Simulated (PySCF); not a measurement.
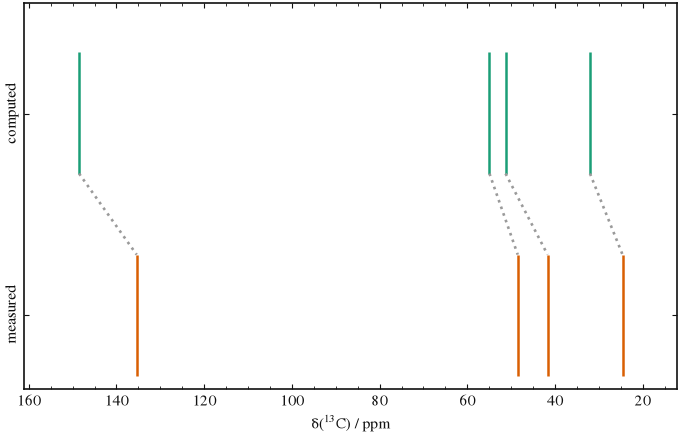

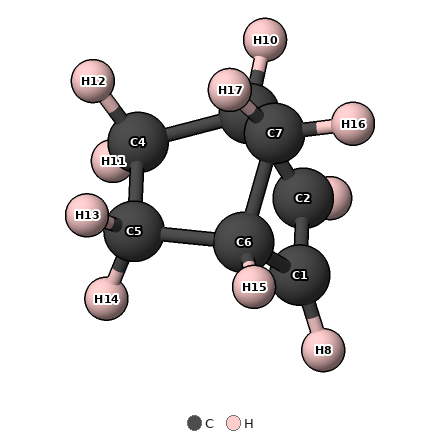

¹³C shifts of C₇H₁₀ (norbornene), SMILES C1=C[C@H]2CC[C@@H]1C2 against TMS: GIAO WP04/pcSseg-2 (IEF-PCM chloroform) (PySCF 2.14.0) for one gas-phase conformer (PBE0-D3(BJ)/def2-TZVP, like atoms averaged) above, published measurements (CDCl3) below; dotted lines join the same nuclei. Only nuclei with a measured value are shown, one named for each set of like atoms.

Question: How well does the calculation match?

Answer: Mean error 9.1 ppm, mean absolute error 9.1 ppm; the largest is 13.1 ppm, for C1.

Question: Is the order of the signals reproduced?

Answer: Yes, no dotted lines cross.

Cost: the WP04/pcSseg-2 NMR shielding run behind this (17 atoms in its input) took 2.2 min of wall time on 2 threads of Intel Xeon at 2.5 GHz, with a peak memory of 2.9 GiB. The host was shared, so the time is rough.
